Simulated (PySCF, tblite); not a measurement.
# C₇H₁₂BNO: geometry, infrared bands and NMR shifts

Wanted: the infrared bands and NMR shifts of C₇H₁₂BNO (`C=C([BH2-][N+]#CC)CC(C)=O`), by calculation.

Programs: tblite 0.8.0 and PySCF 2.14.0, with density-fitted response routines of our own. Each step states its level of theory. These are calculated values for one molecule in the gas phase, unless marked as measured. Atoms are numbered from 0 throughout.

### 1 The molecule as given

22 atoms, charge 0, multiplicity 1; geometry from: force field or distance geometry start.

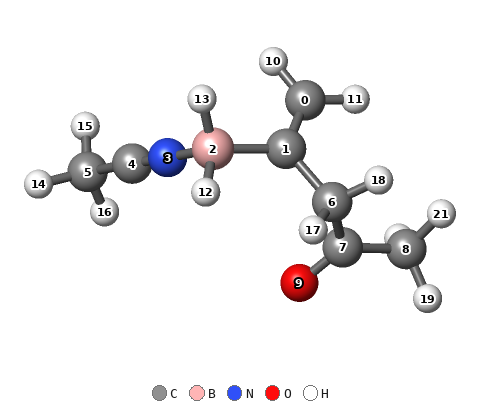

The starting geometry (carbon grey, boron pink, nitrogen blue, oxygen red, hydrogen white), atoms numbered; sticks join atoms by distance.

### 2 Optimising the geometry with GFN2-xTB

The job: settings as JSON, then the geometry in Å.

```
{"job": {"kind": "relax", "xc": "GFN2-xTB", "basis": "xTB"}, "charge": 0, "multiplicity": 1}
C     -0.654500    -1.753900     0.065300
C     -0.327800    -0.630900     0.720800
B      1.200500    -0.405500     1.160300
N      2.037600    -0.250800    -0.065400
C      2.693900    -0.147800    -0.995500
C      3.518600    -0.004900    -2.202400
C     -1.376000     0.394200     1.068400
C     -1.771500     1.165600    -0.153600
C     -3.121300     0.974500    -0.787000
O     -0.993000     1.947700    -0.652800
H      0.075600    -2.504800    -0.190800
H     -1.696000    -1.929100    -0.231400
H      1.292500     0.584800     1.828800
H      1.578600    -1.330100     1.797500
H      4.516500     0.401200    -1.912900
H      3.641900    -0.993300    -2.672800
H      3.035600     0.700100    -2.903600
H     -1.004300     1.104600     1.832700
H     -2.254200    -0.116300     1.532100
H     -3.669800     1.944300    -0.772700
H     -3.004500     0.647200    -1.834200
H     -3.728700     0.222500    -0.242600
```

On the command line:

```sh
OMP_NUM_THREADS=1 python probes_run.py task.json out
```

One launch serves the whole session: the jobs run in the order shown.

Standard output:

```text
step      E/eV     max force
  0    -795.96905    1.892
  1    -795.99858    4.210
  2    -796.08288    0.972
  3    -796.10800    0.778
  4    -796.12550    0.344
  5    -796.14543    0.417
  6    -796.15431    0.367
  7    -796.16180    0.173
  8    -796.16781    0.143
  9    -796.17238    0.144
 10    -796.17500    0.118
 11    -796.17738    0.102
 12    -796.17893    0.093
 13    -796.18023    0.087
 14    -796.18133    0.083
 15    -796.18229    0.117
 16    -796.18314    0.101
 17    -796.18398    0.069
 18    -796.18484    0.069
 19    -796.18575    0.087
 20    -796.18665    0.105
 21    -796.18747    0.074
 22    -796.18823    0.062
 23    -796.18894    0.065
 24    -796.18967    0.085
 25    -796.19039    0.078
 26    -796.19103    0.055
 27    -796.19157    0.046
 28    -796.19208    0.053
 29    -796.19266    0.066
 30    -796.19338    0.069
 31    -796.19423    0.069
 32    -796.19509    0.065
 33    -796.19584    0.075
 34    -796.19651    0.060
 35    -796.19715    0.064
 36    -796.19784    0.074
 37    -796.19859    0.076
 38    -796.19934    0.072
 39    -796.20004    0.062
 40    -796.20074    0.081
 41    -796.20153    0.076
 42    -796.20254    0.085
 43    -796.20377    0.084
 44    -796.20519    0.090
 45    -796.20674    0.094
 46    -796.20853    0.098
 47    -796.21083    0.143
 48    -796.21396    0.174
 49    -796.21792    0.149
 50    -796.22256    0.185
 51    -796.22780    0.190
 52    -796.23286    0.174
 53    -796.23639    0.213
 54    -796.23612    0.380
 55    -796.24251    0.106
 56    -796.24470    0.090
 57    -796.24964    0.131
 58    -796.25225    0.168
 59    -796.25672    0.170
 60    -796.26181    0.148
 61    -796.26658    0.228
 62    -796.27045    0.235
 63    -796.27000    0.355
 64    -796.27748    0.214
 65    -796.28177    0.210
 66    -796.29232    0.197
 67    -796.29491    0.193
 68    -796.29903    0.156
 69    -796.30348    0.176
 70    -796.30937    0.202
 71    -796.31600    0.169
 72    -796.32011    0.170
 73    -796.32356    0.182
 74    -796.32645    0.115
 75    -796.33084    0.109
 76    -796.33430    0.136
 77    -796.33804    0.132
 78    -796.34143    0.136
 79    -796.34582    0.150
 80    -796.35054    0.167
 81    -796.35507    0.157
 82    -796.35905    0.139
 83    -796.36185    0.133
 84    -796.36424    0.090
 85    -796.36631    0.087
 86    -796.36758    0.088
 87    -796.36927    0.082
 88    -796.37060    0.080
 89    -796.37191    0.070
 90    -796.37324    0.067
 91    -796.37474    0.087
 92    -796.37619    0.101
 93    -796.37746    0.097
 94    -796.37863    0.099
 95    -796.37971    0.078
 96    -796.38068    0.066
 97    -796.38169    0.084
 98    -796.38314    0.102
 99    -796.38538    0.109
100    -796.38834    0.112
101    -796.39133    0.126
102    -796.39370    0.105
103    -796.39577    0.114
104    -796.39818    0.116
105    -796.40059    0.107
106    -796.40260    0.124
107    -796.40390    0.095
108    -796.40499    0.084
109    -796.40595    0.100
110    -796.40688    0.065
111    -796.40761    0.062
112    -796.40818    0.052
113    -796.40868    0.044
114    -796.40925    0.052
115    -796.40982    0.060
116    -796.41050    0.071
117    -796.41144    0.088
118    -796.41255    0.077
119    -796.41365    0.067
120    -796.41463    0.072
121    -796.41568    0.070
122    -796.41700    0.083
123    -796.41842    0.089
124    -796.41973    0.091
125    -796.42068    0.062
126    -796.42179    0.090
127    -796.42326    0.096
128    -796.42610    0.122
129    -796.43005    0.146
130    -796.43281    0.124
131    -796.43538    0.191
132    -796.43864    0.162
133    -796.44182    0.123
134    -796.44519    0.086
135    -796.44788    0.115
136    -796.44968    0.110
137    -796.45222    0.097
138    -796.45491    0.111
139    -796.45636    0.109
140    -796.45741    0.083
141    -796.45810    0.117
142    -796.45894    0.091
143    -796.45964    0.050
144    -796.46021    0.042
145    -796.46064    0.070
146    -796.46098    0.067
147    -796.46135    0.045
148    -796.46175    0.053
149    -796.46219    0.053
150    -796.46261    0.041
151    -796.46301    0.118
152    -796.46352    0.071
153    -796.46430    0.059
154    -796.46508    0.063
155    -796.46601    0.068
156    -796.46715    0.089
157    -796.46823    0.091
158    -796.46930    0.113
159    -796.47004    0.070
160    -796.47061    0.069
161    -796.47106    0.045
162    -796.47145    0.056
163    -796.47179    0.033
164    -796.47207    0.038
165    -796.47233    0.059
166    -796.47259    0.060
167    -796.47296    0.062
168    -796.47336    0.040
169    -796.47361    0.040
170    -796.47389    0.050
171    -796.47408    0.032
172    -796.47424    0.053
173    -796.47436    0.045
174    -796.47461    0.037
175    -796.47490    0.041
176    -796.47548    0.050
177    -796.47610    0.072
178    -796.47664    0.062
179    -796.47715    0.064
180    -796.47744    0.058
181    -796.47769    0.054
182    -796.47790    0.040
183    -796.47807    0.027
184    -796.47823    0.027
185    -796.47840    0.037
186    -796.47868    0.047
187    -796.47898    0.053
188    -796.47936    0.079
189    -796.47982    0.101
190    -796.48046    0.075
191    -796.48097    0.052
192    -796.48141    0.065
193    -796.48167    0.060
194    -796.48192    0.031
195    -796.48209    0.022
196    -796.48219    0.022
197    -796.48229    0.021
198    -796.48237    0.019
199    -796.48245    0.020
200    -796.48254    0.024
201    -796.48263    0.018
202    -796.48270    0.016
203    -796.48274    0.013
204    -796.48278    0.014
205    -796.48281    0.012
206    -796.48284    0.009
```

Relaxation path: (not every step is listed)

```csv
step,energy from step 0 (eV),largest force (eV/Å)
0,0.0000,1.8916
1,-0.0295,4.2099
2,-0.1138,0.9717
3,-0.1389,0.7780
4,-0.1564,0.3441
5,-0.1764,0.4166
6,-0.1853,0.3673
7,-0.1927,0.1732
8,-0.1988,0.1430
27,-0.2225,0.0461
46,-0.2395,0.0980
65,-0.3127,0.2100
84,-0.3952,0.0903
103,-0.4267,0.1145
122,-0.4479,0.0826
141,-0.4890,0.1166
160,-0.5016,0.0690
179,-0.5081,0.0643
198,-0.5133,0.0185
201,-0.5136,0.0184
202,-0.5136,0.0156
203,-0.5137,0.0126
204,-0.5137,0.0136
205,-0.5138,0.0119
206,-0.5138,0.0094
```

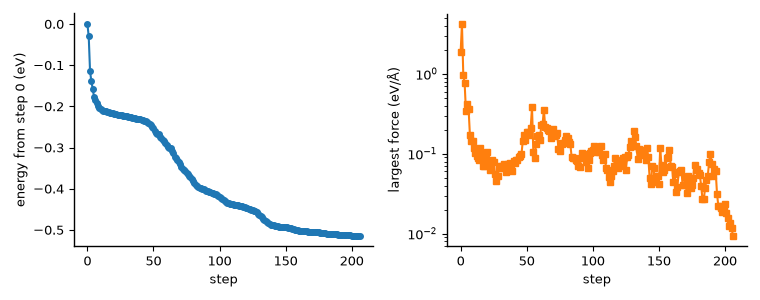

Energy and largest force along the relaxation.

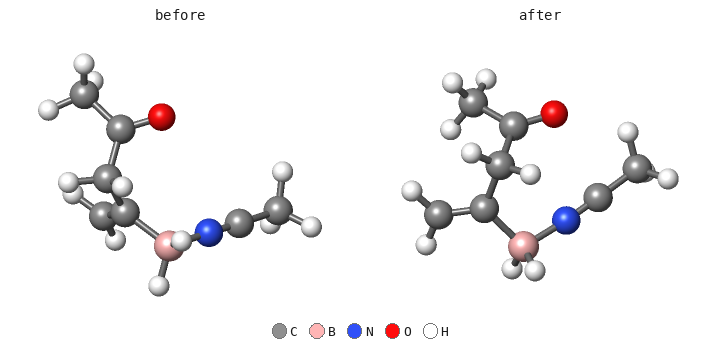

Before and after, at one scale.

Distances of close pairs at the start and the end, largest changes first:

```csv
bond,before (Å),after (Å),change (Å)
C4–C5,1.469,1.426,-0.042
C5–H14,1.116,1.090,-0.026
C8–H19,1.114,1.089,-0.026
C6–H18,1.117,1.093,-0.024
C8–H21,1.109,1.087,-0.022
B2–N3,1.492,1.475,-0.018
C6–H17,1.108,1.091,-0.016
C8–H20,1.103,1.087,-0.016
```

The final coordinates are the input of the step that follows.

### 3 Vibrational analysis with GFN2-xTB

The job: settings as JSON, then the geometry in Å.

```
{"job": {"kind": "ir", "xc": "GFN2-xTB", "basis": "xTB"}, "charge": 0, "multiplicity": 1}
C     -1.424096    -1.605300     1.326780
C     -0.460220    -0.751317     1.015176
B      1.101802    -1.172760     1.002424
N      1.761993    -0.423795    -0.082756
C      2.199027     0.205458    -0.937870
C      2.727931     0.986523    -2.007669
C     -0.824510     0.701227     0.739681
C     -1.000666     0.930309    -0.738846
C     -2.240215     0.321778    -1.336435
O     -0.202190     1.549617    -1.408991
H     -1.205685    -2.639967     1.529552
H     -2.464813    -1.321166     1.419669
H      1.643280    -0.829351     2.010517
H      1.272782    -2.325702     0.759657
H      3.555720     1.599376    -1.652257
H      3.071351     0.336508    -2.811991
H      1.926666     1.631334    -2.372974
H     -0.035031     1.357638     1.109810
H     -1.765136     0.942165     1.240936
H     -3.115490     0.855768    -0.970751
H     -2.211687     0.387543    -2.421185
H     -2.321222    -0.716501    -1.024309
```

Standard output:

```text
mode    cm-1     km/mol
  1      24.6      5.89
  2      32.5      6.05
  3      87.9      1.98
  4     108.5      1.28
  5     113.5      3.75
  6     133.5      9.38
  7     155.4      1.04
  8     159.9      0.98
  9     226.2      1.10
 10     301.0      1.16
 11     333.8      0.16
 12     340.1      5.93
 13     356.1      0.40
 14     432.3      0.69
 15     464.5      3.92
 16     513.3     17.57
 17     558.5      2.34
 18     693.4      4.06
 19     724.6      5.86
 20     765.2      6.60
 21     797.2      5.30
 22     855.6      1.91
 23     899.7     17.15
 24     907.6     10.24
 25     940.5      3.38
 26     964.0      4.69
 27     984.9     43.04
 28     993.3      4.07
 29    1010.5      7.40
 30    1021.8      4.33
 31    1047.6     92.82
 32    1073.7     83.75
 33    1111.0     12.72
 34    1166.9     16.43
 35    1185.4    140.04
 36    1220.4     80.01
 37    1245.6     12.03
 38    1358.1     47.57
 39    1362.7     37.83
 40    1405.1     12.37
 41    1406.2     17.37
 42    1420.8      3.91
 43    1449.5     10.38
 44    1455.9      3.74
 45    1464.1      6.94
 46    1683.3     32.92
 47    1741.7    270.04
 48    2392.9     48.90
 49    2409.4    141.07
 50    2451.5    168.45
 51    2956.0     28.18
 52    2990.1     28.17
 53    3002.4      6.23
 54    3010.1      1.88
 55    3012.1      2.33
 56    3020.3      6.64
 57    3030.3    106.51
 58    3037.5      2.98
 59    3049.9     18.61
 60    3114.6     44.45
```

Which atoms move in the most intense modes:

```csv
cm⁻¹,km/mol,atoms
1048,92.8,"H13 41 %, H12 24 %, B2 21 %"
1074,83.8,"N3 30 %, C5 24 %, C4 14 %, B2 13 %"
1185,140.0,"C1 26 %, C7 26 %, C6 12 %"
1220,80.0,"C7 29 %, H18 27 %, C1 16 %"
1742,270.0,"C7 61 %, O9 35 %"
2409,141.1,"H12 66 %, C4 13 %"
2452,168.4,H13 88 %
3030,106.5,H11 91 %
```

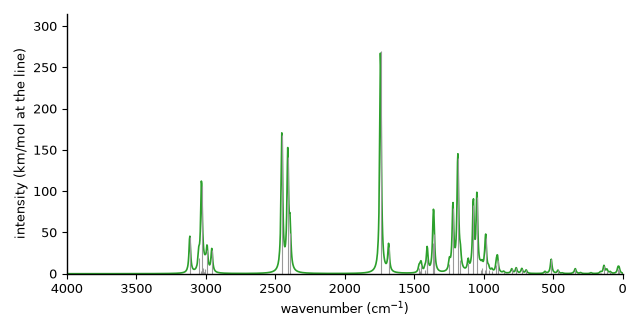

The infrared spectrum from these modes, unscaled. Lines are broadened to a width of 14 cm⁻¹ (Lorentzian).

### 4 NMR shieldings: PBE0/pcSseg-1

The job, as its differences from that of step 3:

```diff
@@ -1,2 +1,2 @@
-{"job": {"kind": "ir", "xc": "GFN2-xTB", "basis": "xTB"}, "charge": 0, "multiplicity": 1}
+{"job": {"kind": "nmr", "xc": "PBE0", "basis": "pcSseg-1"}, "charge": 0, "multiplicity": 1}
 C     -1.424096    -1.605300     1.326780
```

Level: GIAO PBE0/pcSseg-1 NMR shielding, non-relativistic, gas phase.

Standard output:

```text
coarse grid: 18280 points
cycle   1  E = -427.9430445668  dE =  1.437e+00  |g| = 8.930e-01  |ddm| = 4.120e+00
cycle   2  E = -427.5577212972  dE =  3.853e-01  |g| = 1.668e+00  |ddm| = 2.162e+00
cycle   3  E = -428.1159642793  dE = -5.582e-01  |g| = 2.085e-01  |ddm| = 1.501e+00
cycle   4  E = -428.1252402789  dE = -9.276e-03  |g| = 6.730e-02  |ddm| = 2.004e-01
cycle   5  E = -428.1259138549  dE = -6.736e-04  |g| = 3.951e-02  |ddm| = 6.121e-02
cycle   6  E = -428.1262300261  dE = -3.162e-04  |g| = 9.587e-03  |ddm| = 2.942e-02
cycle   7  E = -428.1262494408  dE = -1.941e-05  |g| = 2.578e-03  |ddm| = 8.853e-03
cycle   8  E = -428.1262508725  dE = -1.432e-06  |g| = 6.222e-04  |ddm| = 3.042e-03
final grid: 176328 points
cycle   9  E = -428.1937530958  dE = -4.710e-05  |g| = 1.267e-02  |ddm| = 4.070e-02
cycle  10  E = -428.1936883846  dE =  6.471e-05  |g| = 2.243e-02  |ddm| = 2.539e-02
cycle  11  E = -428.1937856606  dE = -9.728e-05  |g| = 3.404e-03  |ddm| = 1.764e-02
cycle  12  E = -428.1937880700  dE = -2.409e-06  |g| = 6.733e-04  |ddm| = 2.647e-03
cycle  13  E = -428.1937881474  dE = -7.744e-08  |g| = 3.222e-04  |ddm| = 6.070e-04
cycle  14  E = -428.1937881690  dE = -2.160e-08  |g| = 5.458e-05  |ddm| = 2.244e-04
cycle  15  E = -428.1937881697  dE = -6.896e-10  |g| = 1.496e-05  |ddm| = 6.818e-05
converged SCF energy = -428.1937881697

GIAO shielding tensors (ppm)
atom      isotropic    diamagn.    paramagn.     s11        s22        s33       span
  0 C       58.792     254.002    -195.209    -48.045     83.595    140.826    188.871
  1 C       24.427     261.878    -237.451   -102.827      5.627    170.481    273.307
  2 B      130.698     188.960     -58.262    118.111    131.904    142.079     23.968
  3 N       41.448     332.415    -290.968   -104.140    -94.037    322.520    426.661
  4 C       64.579     274.181    -209.602    -34.373    -20.525    248.635    283.008
  5 C      183.517     250.301     -66.784    171.968    177.523    201.060     29.091
  6 C      126.538     253.900    -127.362     99.385    133.822    146.407     47.021
  7 C      -35.847     253.980    -289.827   -108.326    -99.717    100.502    208.828
  8 C      158.252     254.032     -95.780    134.114    151.496    189.147     55.033
  9 O     -308.846     407.394    -716.240   -871.439   -373.114    318.015   1189.454
 10 H       26.264      31.789      -5.525     23.935     24.801     30.055      6.120
 11 H       26.095      32.648      -6.553     22.591     25.609     30.086      7.496
 12 H       29.067      29.981      -0.914     25.565     29.548     32.087      6.522
 13 H       29.291      30.737      -1.446     25.714     30.086     32.073      6.359
 14 H       29.479      25.892       3.587     24.737     27.038     36.663     11.926
 15 H       29.601      26.382       3.218     24.821     27.161     36.820     11.999
 16 H       28.049      31.097      -3.047     22.514     27.189     34.444     11.931
 17 H       28.383      34.911      -6.528     26.642     28.297     30.210      3.568
 18 H       28.227      34.414      -6.187     26.437     27.260     30.983      4.546
 19 H       29.758      30.005      -0.247     26.404     28.759     34.112      7.708
 20 H       30.178      30.771      -0.593     26.669     28.803     35.061      8.392
 21 H       27.907      32.722      -4.815     23.105     28.969     31.647      8.543
```

It took 87 s on 1 thread of Arm Neoverse N1, shared host; peak memory 1.1 GiB.

Shifts follow as δ = σ(reference) − σ, with reference shieldings (ppm) from runs at the same level and on the same kind of geometry: 1H TMS 31.72, 13C TMS 186.9, 15N NH3 267.7, 17O H2O 336.1, 11B BF3·OEt2 100.1. The references are single molecules in the gas phase, so shifts against H2O, NH3, PH3, H3PO4 or CFCl3 are not on the usual liquid scales and can be off by tens of ppm. Atoms listed in one row are averaged.

```csv
atoms,environment,σ (ppm),δ (ppm),δ scaled to CDCl3
C7,ketone carbonyl carbon,-35.8,222.8,215.5
C1,fully substituted alkene carbon,24.4,162.5,156.7
C0,terminal =CH2 carbon,58.8,128.1,123.1
C4,nitrilium-type carbon,64.6,122.3,117.5
C6,sp3 CH2 α to a carbonyl,126.5,60.4,57.0
C8,methyl carbon α to a carbonyl,158.3,28.7,26.1
C5,methyl carbon α to a nitrile,183.5,3.4,1.4
H11,hydrogen on a terminal =CH2 carbon,26.10,5.62,5.41
H10,hydrogen on a terminal =CH2 carbon,26.26,5.45,5.25
"H17, H18",hydrogen on an sp3 CH2 α to a carbonyl,28.31,3.41,3.32
"H14, H15, H16",hydrogen on a methyl carbon α to a nitrile,29.04,2.67,2.63
"H12, H13","hydrogen on a boron bonded to C, N",29.18,2.54,–
"H19, H20, H21",hydrogen on a methyl carbon α to a carbonyl,29.28,2.44,2.40
B2,"boron bonded to C, N, 2 H",130.7,-30.6,–
N3,donor nitrogen of a Lewis adduct,41.4,226.3,–
O9,ketone oxygen,-308.8,644.9,–
```

The scaled column applies a straight-line fit of computed shieldings to shifts measured in CDCl3 (root-mean-square error 0.16 ppm for H, 1.9 ppm for C).

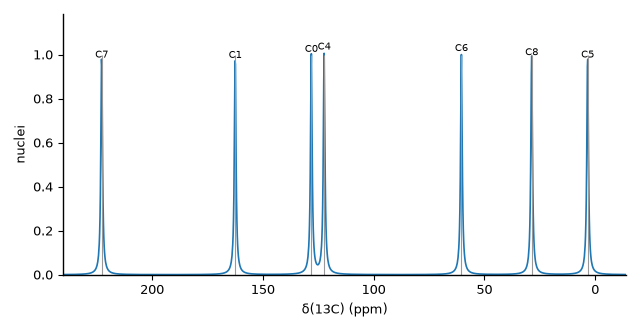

13C lines at the computed shifts, without couplings. Lines are broadened to a width of 0.88 ppm (Lorentzian).

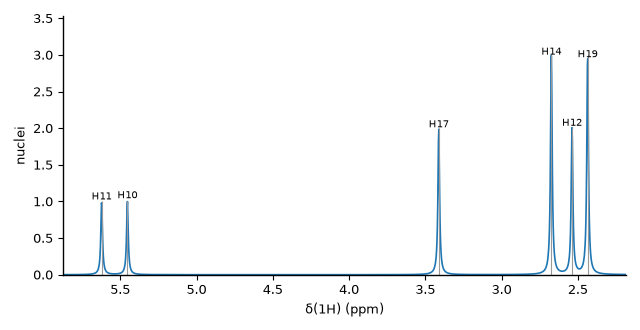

1H lines at the computed shifts, without couplings. Lines are broadened to a width of 0.01 ppm (Lorentzian).

Charges from the same density, by scheme (e):

```csv
atoms,Mulliken,IAO,Hirshfeld,ESP fit
C0,-0.12,-0.34,-0.12,-0.60
C1,-0.45,-0.06,-0.05,0.30
B2,0.18,-0.27,-0.05,-0.18
N3,-0.30,0.02,-0.01,-0.15
C4,0.21,0.25,0.18,0.46
C5,-0.18,-0.46,-0.07,-0.58
C6,-0.15,-0.32,-0.09,-0.55
C7,0.17,0.41,0.18,0.74
C8,-0.25,-0.48,-0.13,-0.54
O9,-0.42,-0.46,-0.24,-0.57
```

ESP fit charges:

C0 -0.60; C1 0.30; B2 -0.18; N3 -0.15; C4 0.46; C5 -0.58; C6 -0.55; C7 0.74; C8 -0.54; O9 -0.57; H10 0.20; H11 0.19; H12 -0.06; H13 -0.06; H14 0.21; H15 0.21; H16 0.24; H17 0.15; H18 0.16; H19 0.15; H20 0.14; H21 0.15

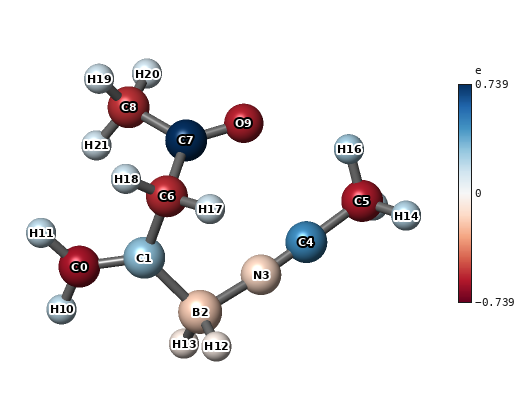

ESP fit charges, as colours on the atoms.

Mayer bond orders: C0–C1 1.99, C1–B2 0.82, B2–N3 0.73, N3–C4 2.60, C4–C5 1.06, C1–C6 0.99, C6–C7 0.98, C7–C8 1.01, C7–O9 1.93.

### 5 Summary of results

| quantity | value |
| --- | --- |
| strongest single infrared mode (GFN2-xTB) | 1742 cm⁻¹, 270 km/mol |
| zero-point energy (GFN2-xTB) | 108.9 kcal/mol |
| 13C shifts against TMS (PBE0/pcSseg-1) | 222.8, 162.5, 128.1, 122.3, 60.4, 28.7, 3.4 ppm |
| 1H shifts against TMS (PBE0/pcSseg-1, means over atoms taken as alike) | 5.62, 5.45, 3.41, 2.67, 2.54, 2.44 ppm |
| 11B shifts against BF3·OEt2 (PBE0/pcSseg-1) | -30.6 ppm |
| 15N shifts against NH3 (PBE0/pcSseg-1) | 226.3 ppm |
| 17O shifts against H2O (PBE0/pcSseg-1) | 644.9 ppm |

**Reading.** Relaxing lowered the energy by 0.514 eV in 206 steps; the close pair that moved most is C4–C5, from 1.469 to 1.426 Å. All 60 modes are real, so the xTB geometry is a minimum. The strongest single mode, at 1742 cm⁻¹, moves mainly C7 and O9. Unscaled tight-binding wavenumbers are off by several per cent, some by more. Its intensities can rank the bands wrongly. The most deshielded carbon is C7 (ketone carbonyl carbon), at 222.8 ppm: low-lying n→π* states of the double bond to the heteroatom give a large paramagnetic term (-290 ppm). At PBE0/pcSseg-1: Shielding is most anisotropic at O9 (span 1189 ppm, paramagnetic term -716 ppm).
